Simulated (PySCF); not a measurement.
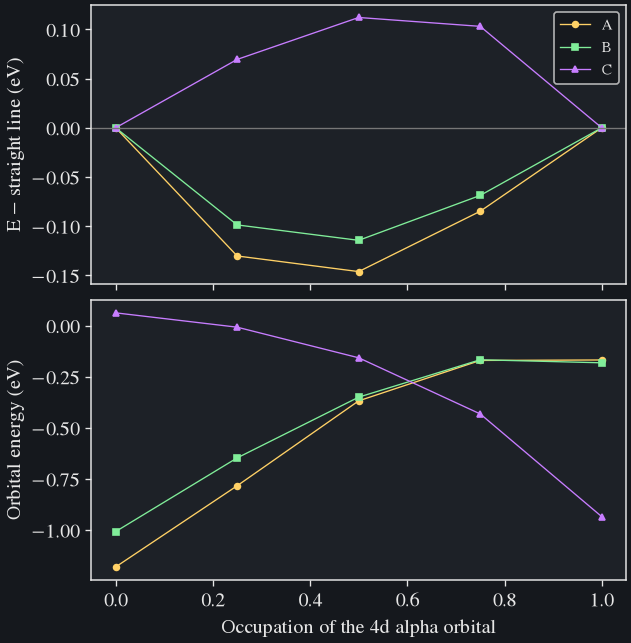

One 4d alpha orbital of Zr⁻ ([Kr] 4d³ 5s²) is emptied in steps. The plot gives the energy less the straight line between the integer ends; the lower panel gives the orbital energy. PySCF, aug-cc-pVTZ-PP with a 28-electron core potential, unrestricted single determinants, no spin-orbit coupling. The curves are CAM-B3LYP, M06-2X and wB97X in some order.

Which curve is which method, and what does its shape mean?

Answer. A is M06-2X: convex (delocalisation error), largest departure −0.15 eV, removal energy 0.4962 eV, orbital energy from −0.168 eV when full to −1.18 eV when empty; B is CAM-B3LYP: convex (delocalisation error), largest departure −0.11 eV, removal energy 0.4286 eV, orbital energy from −0.182 eV when full to −1.01 eV when empty; C is wB97X: concave (localisation error), largest departure 0.11 eV, removal energy 0.2452 eV, orbital energy from −0.934 eV when full to 0.0623 eV when empty. The measured removal energy is 0.4260 eV. The exact energy is a straight line between whole electron numbers.

Time and hardware: 3 timed runs behind this took 16 to 27 s of wall time each, on one thread of Arm Neoverse V1. The hosts were shared with other jobs, which can slow a run.
